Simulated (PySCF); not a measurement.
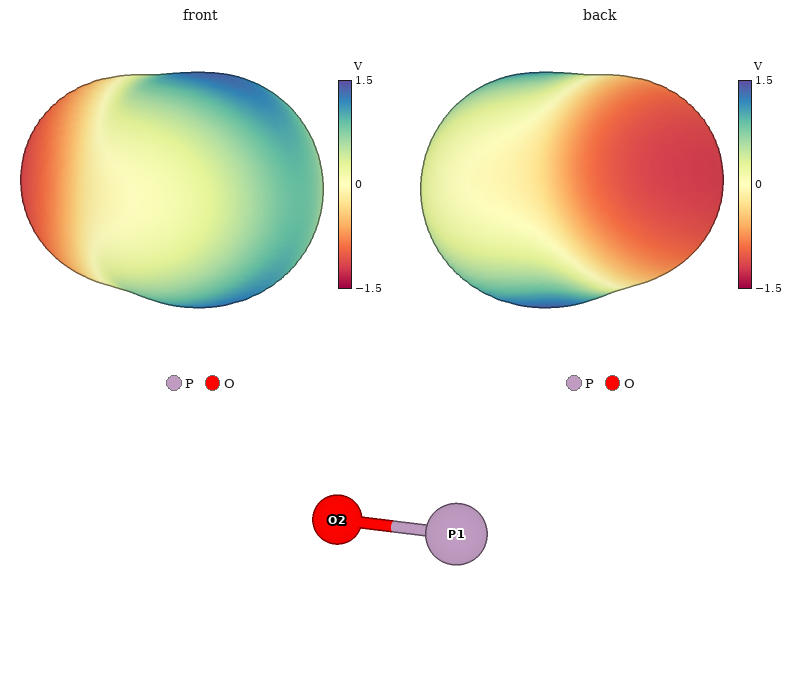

PO (doublet). The electrostatic potential painted on the density surface at 0.001 e/bohr³, seen from the front and from behind; red is negative and blue positive. The bare structure is drawn below in the same view.

Method: PySCF, PBE0/6-31G(d,p), non-relativistic, at a bond length of 1.494 Å.

Describe the electrostatic potential map.

Answer. The most negative region (about −1.2 V, or −28 kcal/mol for a unit charge) lies over O2, the most positive (about +1.3 V, or +30 kcal/mol for a unit charge) over P1. O2 is a likely acceptor of a hydrogen bond.
